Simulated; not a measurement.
# TiInPt in the AlB2 type: electron–phonon coupling and resistivity

Aim: how strongly do electrons couple to phonons in TiInPt in the AlB2 type, and what resistivity does that give?

Program: an electronic-structure code. Level of theory: DFT PBE, scalar-relativistic, plane waves, PAW. Results are calculated unless marked as measured.

The structure was built from a prototype and need not be the compound's stable phase.

### Step 1. The starting structure

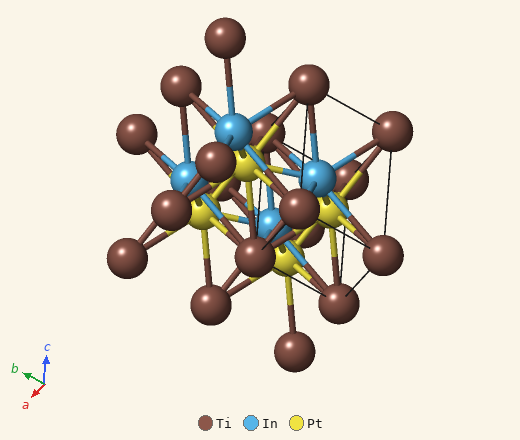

The starting structure, seen from a free direction (titanium brown, indium blue, platinum yellow). 2×2×1 cells are drawn. Some periodic images of atoms are drawn too.

### Step 2. Rough relaxation

Large forces or a large pressure at the start call for a first relaxation with loose thresholds.

Contents of input.yaml:

```yaml
crystal:
  lattice:
    - [4.01404, 0.0, 0.0]
    - [-2.00702, 3.47626, 0.0]
    - [0.0, 0.0, 4.21475]
  atoms:
    - { symbol: Ti, position: [0.0, 0.0, 0.0] }
    - { symbol: In, position: [0.33333333, 0.66666667, 0.5] }
    - { symbol: Pt, position: [0.66666667, 0.33333333, 0.5] }
kpoints:
  mp_grid: { grid: [6, 6, 6] }
hamiltonian:
  xc: pbe
scf:
  occupations: { method: gaussian, width: 0.1 }
output:
  forces: true
  stress: true
  eigenvalues: true
relax:
  adjacent_minimum: "off"
  f_tol: 0.05
  max_steps: 80
  cell: { stress_tol: 0.5 }
```

Launch:

```console
$ dft run input.yaml --threads 4 --pin off --max-ram 10240MiB --backend cpu --events-out ev --progress --plain --runs-dir out
```

Numbers of over 12 decimals in the logs are rounded to 6 here.

What it wrote:

```text
The last accepted step is kept in <dir> (removed where the run ends without a failure and the disk answers)
Engine: dft, aarch64-unknown-linux-gnu
Pseudopotentials: kind: paw
Pseudopotential: Ti, paw, valence charge 12, recommended cutoff 420 eV (normal), Ti.paw
Pseudopotential: In, paw, valence charge 13, recommended cutoff 420 eV (normal), In.paw
Pseudopotential: Pt, paw, valence charge 18, recommended cutoff 420 eV (normal), Pt.paw
Functional definition: PBE
  parameter kappa = 0.804
  parameter beta = 0.066725
  exchange = pbe_x(kappa = kappa, mu = beta*pi^2/3)
  correlation = pbe_c(beta = beta)
Crystal: 3 atoms, lattice volume = 58.812 Å³
Basis set: ecut = 420 eV, 1167 PW (Γ), exchange–correlation on 54×54×60 points (8 copies of the dense FFT grid, shifted against one another)
Bands: 26, of which v1, the nominal top of the filled ones, is band 22 counted from 1 (21 counted from 0)
Symmetry: 12 space group operations
Space group: P-6m2 (ITA 187), of the structure as read, at distance tolerance 3.9e-5 Å
k-points: 28 of 216 (time reversal used)
Non-local potential: Ti, projectors of the file, l = 0: 3, l = 1: 2, l = 2: 3, l = 3: 1
Non-local potential: In, projectors of the file, l = 0: 2, l = 1: 2, l = 2: 2, l = 3: 2
Non-local potential: Pt, projectors of the file, l = 0: 3, l = 1: 2, l = 2: 2, l = 3: 1
PAW form: soft (Blöchl's): semilocal exchange-correlation on the pseudo side does not see the compensation charge
PAW one-centre angular grid: Ti, 590 points (default); XC on 64 Gauss nodes
PAW one-centre angular grid: In, 590 points (default); XC on 64 Gauss nodes
PAW one-centre angular grid: Pt, 590 points (default); XC on 64 Gauss nodes
Initial density: superposition of atomic densities (neutral atoms: chi_scale 0, normalization atom), corrected by the library's trained network
Initial wavefunctions: pseudopotential atomic-orbital guess
Functional: x = pbe(κ = 0.804, μ = 0.219515), c = pbe(β = 0.066725)
SCF iter   1: F=—  HF=-20618.620595 eV  |F-HF|=—  |Δ(HF+E_count)|=         —  Δρ=6.96e-3  dr2=2.32e-2  ethr=1.77e-3  ⟨swp⟩=5.6  Hψ=2725  notcnv=0
preconditioner: auto → Kerker (q_TF=auto, 2.590 Å⁻¹)  [metal: Δε(μ)=0.029 eV  Ē_g=8.704 eV  σ=0.100 eV  W_gap=0.16  n_scr=20 (ndim 8)  ℏωp=25.2 eV  f_vac=0.000  D(μ)=4.80/eV (n_scr^D=58)]
SCF iter   2: F=—  HF=-20618.619843 eV  |F-HF|=—  |Δ(HF+E_count)|=   7.53e-4  Δρ=3.59e-3  dr2=5.75e-3  ethr=5.39e-5  ⟨swp⟩=1.9  Hψ=1073  notcnv=0
SCF iter   3: F=—  HF=-20618.619777 eV  |F-HF|=—  |Δ(HF+E_count)|=   6.59e-5  Δρ=6.32e-4  dr2=1.48e-4  ethr=1.34e-5  ⟨swp⟩=1.8  Hψ=775  notcnv=0
SCF iter   4: F=—  HF=-20618.619826 eV  |F-HF|=—  |Δ(HF+E_count)|=   4.87e-5  Δρ=1.44e-4  dr2=1.48e-5  ethr=3.45e-7  ⟨swp⟩=2.1  Hψ=1009  notcnv=0
SCF iter   5: F=—  HF=-20618.619807 eV  |F-HF|=—  |Δ(HF+E_count)|=   1.86e-5  Δρ=3.45e-5  dr2=1.29e-6  ethr=3.44e-8  ⟨swp⟩=2.1  Hψ=985  notcnv=0
SCF iter   6: F=—  HF=-20618.619807 eV  |F-HF|=—  |Δ(HF+E_count)|=   1.64e-7  Δρ=1.35e-5  dr2=1.82e-7  ethr=3.01e-9  ⟨swp⟩=2.0  Hψ=978  notcnv=0
SCF iter   7: F=-20618.619807 eV  HF=-20618.619807 eV  |F-HF|=6.17e-9  |Δ(HF+E_count)|=   2.33e-8  Δρ=4.12e-6  dr2=1.45e-8  ethr=2.33e-10  ⟨swp⟩=4.4  Hψ=2466  notcnv=0
SCF 1 converged in 7 iterations: F = -20618.619807 eV  dr2 = 1.45e-8
  greatest PAW one-centre occupation: 1.000 electrons in one spin orbital (limit 2), on the Pt atom at site 2 (counted from 0), in its partial waves of l = 0
relax step   1: F+E_penalty+E_count = -20618.61980681 eV  Δ(F+E_penalty+E_count) = +0.000e0 eV  max|allowed force component| = 4.934e-17 eV/Å  Δτ_max = 0.0000 Å  P = +24.374 GPa  Ω = 58.812 Å³  (7 SCF iters, dr2 threshold 1.00e-7 eV, accepted)
Crystal: 3 atoms, lattice volume = 63.321 Å³
Basis set: ecut = 420 eV, 1219 PW (Γ), exchange–correlation on 54×54×60 points (8 copies of the dense FFT grid, shifted against one another)
Initial density: handed on by an earlier stage of this run
Initial wavefunctions: those handed on with the density
iter 1 solved again at ethr=1.32e-4 eV; its pass at ethr=3.10e-3 eV (dr2=5.69e-2 eV) is discarded
SCF iter   1: F=—  HF=-20619.737515 eV  |F-HF|=—  |Δ(HF+E_count)|=         —  Δρ=7.36e-3  dr2=5.71e-2  ethr=1.32e-4  ⟨swp⟩=1.0  Hψ=4169  notcnv=0
preconditioner: auto → Kerker (q_TF=auto, 2.558 Å⁻¹)  [metal: Δε(μ)=0.016 eV  Ē_g=8.388 eV  σ=0.100 eV  W_gap=0.09  n_scr=20 (ndim 8)  ℏωp=24.2 eV  f_vac=0.000  D(μ)=8.09/eV (n_scr^D=132)]
SCF iter   2: F=—  HF=-20619.734341 eV  |F-HF|=—  |Δ(HF+E_count)|=   3.17e-3  Δρ=3.88e-3  dr2=1.48e-2  ethr=1.32e-4  ⟨swp⟩=1.1  Hψ=733  notcnv=0
SCF iter   3: F=—  HF=-20619.733400 eV  |F-HF|=—  |Δ(HF+E_count)|=   9.41e-4  Δρ=6.39e-4  dr2=3.26e-4  ethr=3.44e-5  ⟨swp⟩=1.8  Hψ=805  notcnv=0
SCF iter   4: F=—  HF=-20619.733400 eV  |F-HF|=—  |Δ(HF+E_count)|=   3.49e-7  Δρ=1.60e-4  dr2=1.95e-5  ethr=7.58e-7  ⟨swp⟩=2.0  Hψ=957  notcnv=0
SCF iter   5: F=—  HF=-20619.733353 eV  |F-HF|=—  |Δ(HF+E_count)|=   4.68e-5  Δρ=4.41e-5  dr2=1.38e-6  ethr=4.53e-8  ⟨swp⟩=2.0  Hψ=1104  notcnv=0
SCF iter   6: F=-20619.733353 eV  HF=-20619.733353 eV  |F-HF|=6.99e-8  |Δ(HF+E_count)|=   2.57e-7  Δρ=1.45e-5  dr2=2.31e-7  ethr=6.98e-10  ⟨swp⟩=5.4  Hψ=3138  notcnv=0
SCF 2 converged in 6 iterations: F = -20619.733353 eV  dr2 = 2.31e-7
relax step   2: F+E_penalty+E_count = -20619.73335309 eV  Δ(F+E_penalty+E_count) = -1.114e0 eV  max|allowed force component| = 1.758e-16 eV/Å  Δτ_max = 0.0000 Å  P = +5.875 GPa  Ω = 63.321 Å³  energy of the carried Pulay correction = -2.262e-3 eV  (6 SCF iters, dr2 threshold 3.00e-7 eV, accepted)
Crystal: 3 atoms, lattice volume = 63.027 Å³
Basis set: ecut = 420 eV, 1207 PW (Γ), exchange–correlation on 54×54×60 points (8 copies of the dense FFT grid, shifted against one another)
iter 1 solved again at ethr=9.26e-5 eV; its pass at ethr=3.10e-3 eV (dr2=3.98e-2 eV) is discarded
SCF iter   1: F=—  HF=-20620.288115 eV  |F-HF|=—  |Δ(HF+E_count)|=         —  Δρ=6.65e-3  dr2=3.86e-2  ethr=9.26e-5  ⟨swp⟩=1.2  Hψ=4088  notcnv=0
preconditioner: auto → Kerker (q_TF=auto, 2.560 Å⁻¹)  [metal: Δε(μ)=0.017 eV  Ē_g=8.219 eV  σ=0.100 eV  W_gap=0.09  n_scr=20 (ndim 8)  ℏωp=24.3 eV  f_vac=0.000  D(μ)=6.54/eV (n_scr^D=82)]
SCF iter   2: F=—  HF=-20620.284147 eV  |F-HF|=—  |Δ(HF+E_count)|=   3.97e-3  Δρ=3.36e-3  dr2=9.12e-3  ethr=8.98e-5  ⟨swp⟩=1.1  Hψ=737  notcnv=0
SCF iter   3: F=—  HF=-20620.283279 eV  |F-HF|=—  |Δ(HF+E_count)|=   8.69e-4  Δρ=8.94e-4  dr2=5.39e-4  ethr=2.12e-5  ⟨swp⟩=2.0  Hψ=890  notcnv=0
SCF iter   4: F=—  HF=-20620.283250 eV  |F-HF|=—  |Δ(HF+E_count)|=   2.87e-5  Δρ=2.43e-4  dr2=3.81e-5  ethr=1.25e-6  ⟨swp⟩=2.2  Hψ=1044  notcnv=0
[...]
[... from here on, the SCF cycles and remarks between the steps are left out ...]
relax step   4: F+E_penalty+E_count = -20620.74071912 eV  Δ(F+E_penalty+E_count) = -4.575e-1 eV  max|allowed force component| = 2.035e-16 eV/Å  Δτ_max = 0.0000 Å  P = -1.418 GPa  Ω = 61.584 Å³  energy of the carried Pulay correction = -1.697e-3 eV  (6 SCF iters, dr2 threshold 3.00e-7 eV, accepted)
relax step   5: F+E_penalty+E_count = -20621.11904767 eV  Δ(F+E_penalty+E_count) = -3.783e-1 eV  max|allowed force component| = 1.049e-16 eV/Å  Δτ_max = 0.0000 Å  P = -1.944 GPa  Ω = 59.510 Å³  energy of the carried Pulay correction = -8.018e-4 eV  (6 SCF iters, dr2 threshold 3.00e-7 eV, accepted)
relax step   6: F+E_penalty+E_count = -20621.42336093 eV  Δ(F+E_penalty+E_count) = -3.043e-1 eV  max|allowed force component| = 1.126e-16 eV/Å  Δτ_max = 0.0000 Å  P = -1.105 GPa  Ω = 57.053 Å³  energy of the carried Pulay correction = +3.274e-4 eV  (7 SCF iters, dr2 threshold 3.00e-7 eV, accepted)
relax step   7: F+E_penalty+E_count = -20621.64684299 eV  Δ(F+E_penalty+E_count) = -2.235e-1 eV  max|allowed force component| = 4.954e-17 eV/Å  Δτ_max = 0.0000 Å  P = +0.388 GPa  Ω = 54.551 Å³  energy of the carried Pulay correction = +1.536e-3 eV  (8 SCF iters, dr2 threshold 3.00e-7 eV, accepted)
relax step   8: F+E_penalty+E_count = -20621.80070616 eV  Δ(F+E_penalty+E_count) = -1.539e-1 eV  max|allowed force component| = 1.851e-16 eV/Å  Δτ_max = 0.0000 Å  P = +2.604 GPa  Ω = 52.241 Å³  energy of the carried Pulay correction = +2.695e-3 eV  (7 SCF iters, dr2 threshold 3.00e-7 eV, accepted)
relax step   9: F+E_penalty+E_count = -20621.80844668 eV  Δ(F+E_penalty+E_count) = -7.741e-3 eV  max|allowed force component| = 1.133e-16 eV/Å  Δτ_max = 0.0000 Å  P = +1.083 GPa  Ω = 52.407 Å³  energy of the carried Pulay correction = +2.560e-3 eV  (6 SCF iters, dr2 threshold 3.00e-7 eV, accepted)
relax step  10: F+E_penalty+E_count = -20621.81451040 eV  Δ(F+E_penalty+E_count) = -6.064e-3 eV  max|allowed force component| = 1.288e-16 eV/Å  Δτ_max = 0.0000 Å  P = -0.109 GPa  Ω = 52.930 Å³  energy of the carried Pulay correction = +2.286e-3 eV  (6 SCF iters, dr2 threshold 3.00e-7 eV, accepted)
relax step  11: F+E_penalty+E_count = -20621.84003510 eV  Δ(F+E_penalty+E_count) = -2.552e-2 eV  max|allowed force component| = 1.280e-16 eV/Å  Δτ_max = 0.0000 Å  P = +0.816 GPa  Ω = 52.930 Å³  stress off target by 1.22e0 GPa  SCF on the basis re-selected at this cell (its energy is not comparable with the rows above)  (6 SCF iters)
relax step  12: F+E_penalty+E_count = -20621.84123100 eV  Δ(F+E_penalty+E_count) = -1.196e-3 eV  max|allowed force component| = 3.446e-16 eV/Å  Δτ_max = 0.0000 Å  P = -0.008 GPa  Ω = 53.205 Å³  energy of the carried Pulay correction = -1.138e-4 eV  (6 SCF iters, dr2 threshold 3.00e-7 eV, accepted)
iter 1 solved again at ethr=2.05e-8 eV; its pass at ethr=3.10e-3 eV (dr2=8.82e-6 eV) is discarded
SCF iter   1: F=—  HF=-20621.841347 eV  |F-HF|=—  |Δ(HF+E_count)|=         —  Δρ=8.88e-5  dr2=9.94e-8  ethr=2.05e-8  ⟨swp⟩=4.1  Hψ=4852  notcnv=0
preconditioner: auto → none  [metal: Δε(μ)=0.051 eV  Ē_g=9.055 eV  σ=0.100 eV  W_gap=0.26  n_scr=8 (ndim 8)  ℏωp=26.5 eV  f_vac=0.000  D(μ)=3.78/eV (n_scr^D=44)]
SCF iter   2: F=—  HF=-20621.841341 eV  |F-HF|=—  |Δ(HF+E_count)|=   6.15e-6  Δρ=4.44e-5  dr2=2.43e-8  ethr=2.31e-10  ⟨swp⟩=1.9  Hψ=991  notcnv=0
iter 3 did not close the SCF: its close was put off for the readings that it lacked (scf_convergence_deferred on its scf_iter line)
SCF iter   3: F=-20621.841344 eV  HF=-20621.841344 eV  |F-HF|=3.65e-9  |Δ(HF+E_count)|=   3.26e-6  Δρ=2.52e-6  dr2=2.09e-9  ethr=5.65e-11  ⟨swp⟩=2.1  Hψ=957  notcnv=0
iter 4 did not close the SCF: its close was put off for the readings that it lacked (scf_convergence_deferred on its scf_iter line)
SCF iter   4: F=-20621.841344 eV  HF=-20621.841344 eV  |F-HF|=1.02e-10  |Δ(HF+E_count)|=   4.90e-9  Δρ=3.69e-7  dr2=2.11e-11  ethr=4.87e-12  ⟨swp⟩=2.0  Hψ=1083  notcnv=0
iter 5 did not close the SCF: its close was put off for the readings that it lacked (scf_convergence_deferred on its scf_iter line)
SCF iter   5: F=-20621.841344 eV  HF=-20621.841344 eV  |F-HF|=3.64e-12  |Δ(HF+E_count)|=  1.06e-10  Δρ=8.64e-8  dr2=1.78e-12  ethr=1.00e-12  ⟨swp⟩=1.0  Hψ=728  notcnv=0
iter 6 did not close the SCF: its close was put off for the readings that it lacked (scf_convergence_deferred on its scf_iter line)
SCF iter   6: F=-20621.841344 eV  HF=-20621.841344 eV  |F-HF|=0.00e0  |Δ(HF+E_count)|=  3.64e-12  Δρ=1.65e-8  dr2=1.22e-13  ethr=1.00e-12  ⟨swp⟩=1.0  Hψ=728  notcnv=0
SCF iter   7: F=-20621.841344 eV  HF=-20621.841344 eV  |F-HF|=7.28e-12  |Δ(HF+E_count)|=  7.28e-12  Δρ=5.35e-9  dr2=6.57e-15  ethr=1.00e-12  ⟨swp⟩=1.0  Hψ=1568  notcnv=0
SCF 13 converged in 7 iterations: F = -20621.841344 eV  dr2 = 6.57e-15
relax step  13: F+E_penalty+E_count = -20621.84134439 eV  Δ(F+E_penalty+E_count) = -1.134e-4 eV  max|allowed force component| = 3.516e-16 eV/Å  Δτ_max = 0.0000 Å  P = -0.010 GPa  Ω = 53.205 Å³  stress off target by 3.85e-2 GPa  SCF on the basis re-selected at this cell (its energy is not comparable with the rows above)  (7 SCF iters)
basis re-selected at this cell: Δ(F+E_penalty+E_count) = -1.134e-4 eV, ΔP = -0.002 GPa vs the last step (what re-selecting the basis moved, of the pressure what is left beyond the Pulay correction that the steps carried, after the strain that the cell walked since its last selection, with what the two solves' SCF thresholds leave and, on support functions, any second-order correction that the steps lacked; it is no m [...]
SCF converged after 7 iterations
Free energy (F): -20621.841344 eV
Harris-Foulkes:  -20621.841344 eV  (|F-HF|=7.28e-12)
Internal energy: -20621.822467 eV  (E = F + TS)
E sigma→0 (E₀):  -20621.831906 eV
Entropy (-TS):   -0.018878 eV (-6.293 meV/atom)
Fermi energy:    16.368917 eV
--- Per-component energies (eV) ---
  E_band       = -330.149558
  E_kinetic    = 1153.638752
  E_local      = -3509.358381  (includes V_loc(G=0)·N_el)
  E_nonlocal   = 573.746563
  E_hartree    = 1370.173492
  E_xc         = -576.233665
  E_vxc        = -526.409604  (∫ρ·V_xc dr)
  E_paw        = -14655.898180  (= ΣΔE_a)
  E_vpaw       = -762.114212  (= ΣTr[D̂ρ^β])
  E_aug_tail   = 0.000344  (compensation charges beyond the density's cutoff)
  E_ewald      = -4977.891391
  E_smearing   = -0.018878  (= −TS)
  E_closure    = -0.000000  (closes the sum)
  Σ components = -20621.841344   (vs F -20621.841344, Δ=0.00e0)
--- Forces (eV/Å), atoms counted from 1 ---
  atom   1  Ti    -0.00000000     0.00000000    -0.00000000
  atom   2  In    -0.00000000    -0.00000000    -0.00000000
  atom   3  Pt     0.00000000     0.00000000     0.00000000
  max |Σ_I F_I| component: 2.78e-16 eV/Å
--- Stress (GPa, compression-positive) ---
        0.004630       0.000000       0.000000
        0.000000       0.004630       0.000000
        0.000000       0.000000      -0.038523
  P = ⅓ Tr σ = -0.0098 GPa (-0.098 kbar)
--- Band table (eV; the first three rows and the last of 28) ---
  k-point 0: bands = [... 18 lower, 14.3132, 15.1208, 15.1208, 15.3961, 18.3126, 18.3126, 18.3484, 20.5052]
  k-point 1: bands = [... 18 lower, 13.4393, 15.9245, 15.9245, 15.9624, 17.7820, 17.7820, 18.5493, 21.3318]
  k-point 2: bands = [... 18 lower, 13.1593, 16.6314, 16.8320, 16.8320, 17.3033, 17.3033, 19.0557, 19.9091]
  k-point 27: bands = [... 18 lower, 13.7209, 14.9790, 16.0576, 16.1238, 16.5527, 18.3969, 18.4387, 18.7338]
--- Relaxed structure (11 steps of the walk, 11 accepted, 2 SCFs on fresh bases) ---
  F+E_penalty+E_count = -20621.84134439 eV   max|allowed force component| = 3.516e-16 eV/Å   (the final SCF, on the basis selected at the relaxed cell)
  cell:  # Å, volume = 53.2051 Å³
    - [4.619498, 0.0, 0.0]
    - [-2.309749, 4.000603, 0.0]
    - [0.0, 0.0, 2.878945]
  atoms:
    - { symbol: Ti, position: [0, 0, 0.0] }
    - { symbol: In, position: [0.333333, 0.666667, 0.5] }
    - { symbol: Pt, position: [0.666667, 0.333333, 0.5] }
```

Wall time 21 s (4 threads of Arm Neoverse V1, shared host); peak memory 0.42 GiB.

Relaxation path:

```tsv
step	energy less that of the first step (eV)	largest force component (eV/Å)	pressure (GPa)	volume (Å³)
1	0.0000	0.0000	24.37	58.81
2	-1.1135	0.0000	5.87	63.32
3	-1.6634	0.0000	0.91	63.03
4	-2.1209	0.0000	-1.42	61.58
5	-2.4992	0.0000	-1.94	59.51
6	-2.8036	0.0000	-1.11	57.05
7	-3.0270	0.0000	0.39	54.55
8	-3.1809	0.0000	2.60	52.24
9	-3.1886	0.0000	1.08	52.41
10	-3.1947	0.0000	-0.11	52.93
11*	-3.2202	0.0000	0.82	52.93
12	-3.2214	0.0000	-0.01	53.21
13*	-3.2215	0.0000	-0.01	53.21
```

Relaxation steps marked * repeat the geometry before them on a plane-wave basis chosen anew for their cell, so energy and pressure can jump there.

Forces are held to the 12 operations that the run works with; a distortion that breaks them can't arise in this run.

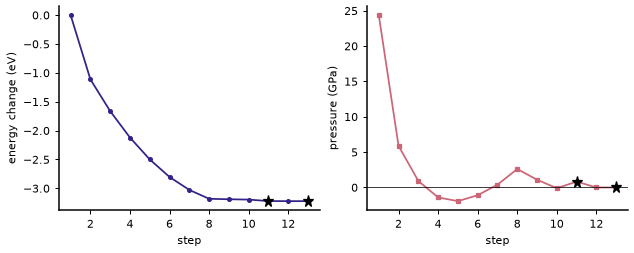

Energy and pressure along the relaxation. Stars mark steps on a basis chosen anew.

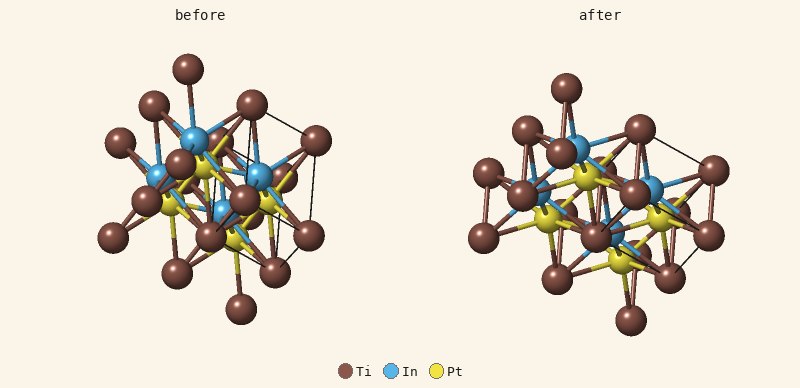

The structure before and after the relaxation, drawn at the same scale.

```tsv
cell as run	before	after	change
a (Å)	4.014	4.619	+15.1 %
b (Å)	4.014	4.619	+15.1 %
c (Å)	4.215	2.879	-31.7 %
volume (Å³/atom)	19.60	17.74	-9.5 %
```

The relaxed structure:

```xyz
3
Lattice="4.6195 0.0000 0.0000 -2.3097 4.0006 0.0000 0.0000 0.0000 2.8789" Properties=species:S:1:pos:R:3 pbc="T T T"
Ti    0.0000    0.0000    0.0000
In    0.0000    2.6671    1.4395
Pt    2.3097    1.3335    1.4395
```

This step gave:

```
pressure          : -0.009755 GPa
volume per atom   : 17.74 Å³
metallic on mesh  : yes
gap on the k-mesh : 0 eV
```

The largest force is now zero by symmetry and the largest stress component 0.039 GPa.

### Step 3. Relaxing cell and atoms

Lattice constant and positions set the bands and the force constants, so the cell is relaxed first.

input.yaml, the sections that differ from step 2:

```yaml
crystal:
  lattice:
    - [4.6194981441, 0.0, 0.0]
    - [-2.309749072, 4.0006027455, 0.0]
    - [0.0, 0.0, 2.8789447025]
  atoms:
    - { symbol: Ti, position: [0.0, 0.0, 0.0] }
    - { symbol: In, position: [0.3333333333, 0.6666666667, 0.5] }
    - { symbol: Pt, position: [0.6666666667, 0.3333333333, 0.5] }
kpoints:
  mp_grid: { grid: [9, 9, 10] }
relax:
  adjacent_minimum: "off"
  f_tol: 0.005
  max_steps: 80
  cell: { stress_tol: 0.05 }
# hamiltonian, scf, output: as in step 2
```

What it wrote:

```text
[the first part of the log is left out]
  E_vxc        = -526.499811  (∫ρ·V_xc dr)
  E_paw        = -14655.871398  (= ΣΔE_a)
  E_vpaw       = -762.087748  (= ΣTr[D̂ρ^β])
  E_aug_tail   = 0.000344  (compensation charges beyond the density's cutoff)
  E_ewald      = -4980.963309
  E_smearing   = -0.008243  (= −TS)
  E_closure    = 0.000000  (closes the sum)
  Σ components = -20621.897761   (vs F -20621.897761, Δ=0.00e0)
[...]
--- Stress (GPa, compression-positive) ---
       -0.000364      -0.000000       0.000000
        0.000000      -0.000364       0.000000
        0.000000       0.000000      -0.001402
  P = ⅓ Tr σ = -0.0007 GPa (-0.007 kbar)
--- Band table (eV; the first three rows and the last of 72) ---
[...]
--- Relaxed structure (3 steps of the walk, 2 accepted, 1 SCFs on fresh bases) ---
[...]
cell:  # Å, volume = 53.1062 Å³
    - [4.616226, -2.8846998351641155e-11, 0.0]
    - [-2.308113, 3.997769, 0.0]
    - [0.0, 0.0, 2.877668]
  atoms:
    - { symbol: Ti, position: [0, 0, 0.0] }
    - { symbol: In, position: [0.333333, 0.666667, 0.500000] }
    - { symbol: Pt, position: [0.666667, 0.333333, 0.500000] }
```

Elapsed: 14 s, on 4 threads; peak memory 0.48 GiB.

Little changed from the start: no atom moved by 0.005 Å and no cell edge by 0.1 %.

This step gave:

| Quantity | Value |
| --- | --- |
| pressure | -7.10e-4 GPa |
| volume per atom | 17.70 Å³ |

The largest force is now zero by symmetry and the largest stress component 0.0014 GPa.

(Part 1 of 3 ends here.)

[Logs are printed without paths, hosts, clocks, repeated set-up lines and the standing remarks that a program may print on its own settings, such as how far it seeks lower states.]

[Hosts, paths, dates, database ids (printed as entryN), source tags and the programs' standing remarks are cut or masked in the printed files.]
